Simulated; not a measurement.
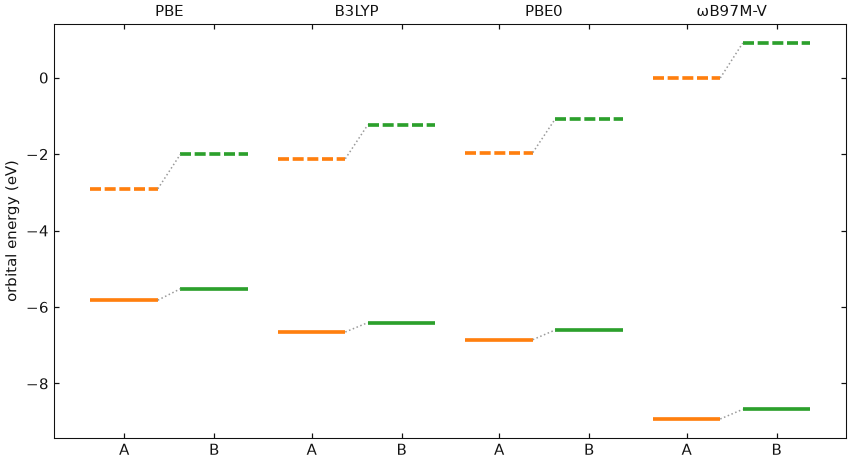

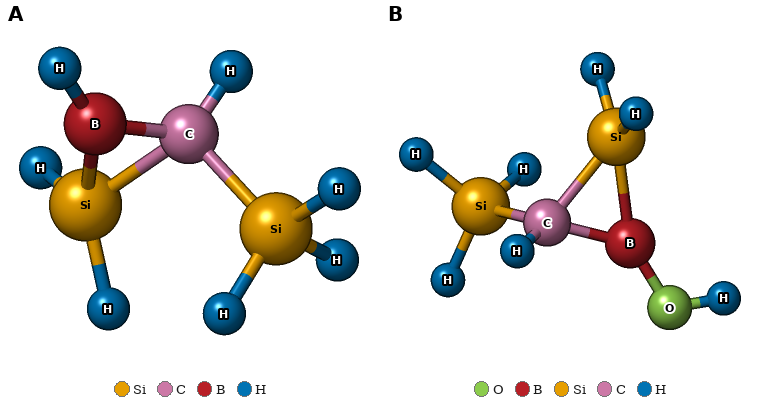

One change: A, CH₇BSi₂ (SMILES [SiH3][C@@H]1B[SiH2]1), becomes B, CH₇BOSi₂ (SMILES OB1[SiH2][C@H]1[SiH3]). H on B is replaced by OH. HOMO (solid) and LUMO (dashed) computed in def2-TZVPP at PBE0-D4/def2-TZVP geometries, both minima by their frequencies, gas phase. Empty levels above zero depend strongly on the basis.

Question: What does the change do to HOMO and LUMO?

Answer: PBE: the HOMO rises by 0.30 eV, the LUMO rises by 0.90 eV, and the separation goes from 2.91 to 3.52 eV. B3LYP: the HOMO rises by 0.25 eV, the LUMO rises by 0.89 eV, and the separation goes from 4.53 to 5.17 eV. PBE0: the HOMO rises by 0.26 eV, the LUMO rises by 0.88 eV, and the separation goes from 4.89 to 5.52 eV. ωB97M-V: the HOMO rises by 0.25 eV, the LUMO rises by 0.91 eV, and the separation goes from 8.92 to 9.58 eV.

Question: Do the functionals agree on the effect?

Answer: They agree on the direction for both levels; the HOMO shift lies between 0.25 and 0.30 eV and the LUMO shift between 0.88 and 0.91 eV, while the separations themselves differ by up to 6.1 eV between functionals.
